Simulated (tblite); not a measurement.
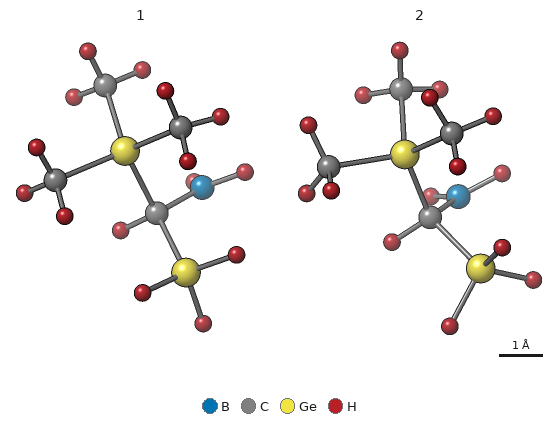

Two geometries of C4H15BGe2, drawn at one scale. One is the start of a relaxation, the other its converged end. The picture is a ball-and-stick view, seen from a free direction.

The calculation used GFN2-xTB geometry optimisation, gas phase in tblite 0.8.0. 

### Which geometry has the lower energy?

Structure 1 is the relaxed one. The energy falls by 16.0 kcal/mol in 162 geometry steps. The atom that moves furthest after the best rigid fit is an H atom (1.60 Å). Largest moves by element: H 1.60 Å, B 0.62 Å, C 0.41 Å, Ge 0.39 Å. Among the contacts that change: C–Ge 1.906 → 2.022 Å, C–Ge 1.916 → 1.984 Å, B–C 1.602 → 1.540 Å, Ge–H 1.560 → 1.505 Å. Among the angles between lasting bonds that change: B–C–H 104.0° → 113.6°, Ge–C–Ge 116.8° → 107.9°, H–C–H 113.8° → 108.1°. Among other motions, groups turn about C–Ge by about 60°, C–Ge by about 30°, C–Ge by about 25°. The run took 2.5 s on 1 thread of Arm Neoverse N1, on a shared host.
